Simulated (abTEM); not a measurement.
# Atom columns of BaZn along [001]: a STEM simulation

BaZn (space group Pm3̄m, No. 221), a = 4.123 Å. Multislice simulation (abTEM) with 100 keV electrons focused to a probe of 18 mrad half-angle, through 16 Å of crystal along [001], with the atoms at rest. The potential is that of free atoms plus the change by bonding from a density by PBE in GPAW (a 450 eV cutoff and 6 × 6 × 6 k-points). Symbols in the lower left quarter mark the atom columns.

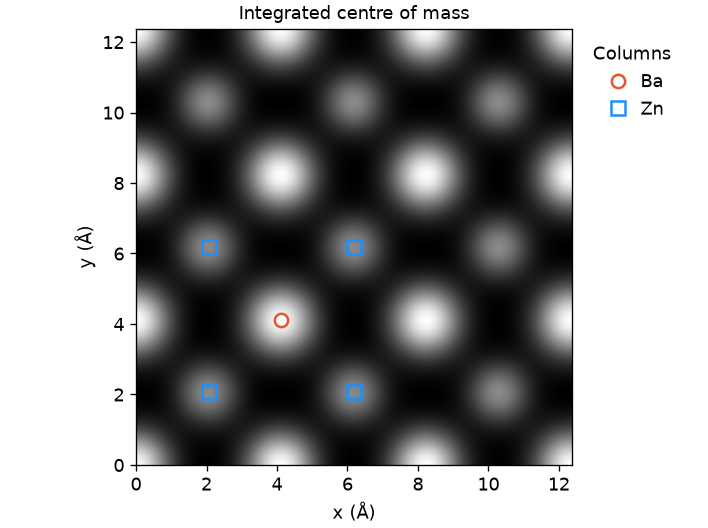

The integrated centre-of-mass signal is built from the deflection of the beam and is bright on the atoms; here the Ba column is the brightest and Zn the faintest of the columns.

Whether BaZn takes this structure at room conditions isn't tested here.

The run (abTEM, STEM image, BaZn) took 7.8 s on 1 thread of Arm Neoverse N1, shared host.
